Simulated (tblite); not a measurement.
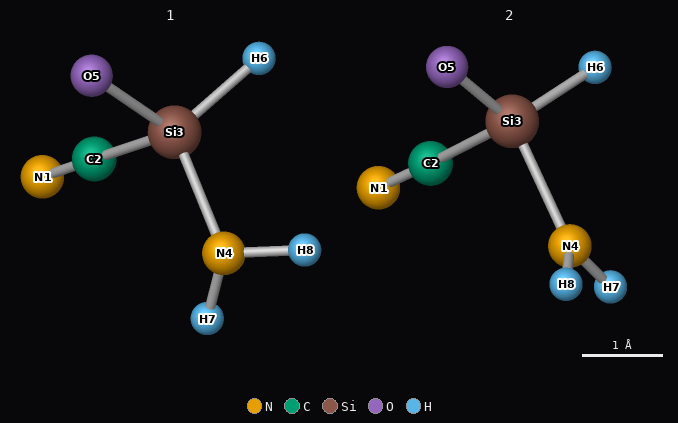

Two geometries of CH₃N₂OSi (multiplicity 2), drawn at one scale. One is the start of a relaxation, the other its converged end. A ball-and-stick model, seen from a free direction.

Theory: GFN2-xTB geometry optimisation, gas phase (tblite). 

Which geometry has the lower energy?

Answer. Structure 2 is the relaxed one. H8 moves most after the best rigid fit: 1.14 Å. By element the largest moves are H 1.14 Å, N 0.31 Å, O 0.24 Å, Si 0.21 Å, C 0.10 Å. Near-neighbour distances that change, for instance: Si3–O5 1.730 → 1.516 Å, C2–Si3 1.811 → 1.929 Å, N4–H7 1.060 → 1.005 Å, N1–C2 1.190 → 1.137 Å. Bond angles that change, for instance: C2–Si3–N4 110.2° → 94.8°, N4–Si3–O5 107.3° → 122.2°, C2–Si3–H6 108.1° → 93.6°. After 62 geometry steps the energy has fallen by 1.422 eV.

Timing: the GFN2-xTB geometry optimisation behind this (8 atoms in its input) needed 0.2 s of wall time on one thread of Arm Neoverse V2, with a peak memory of 0.18 GiB. The host was shared with other jobs, which can slow a run.
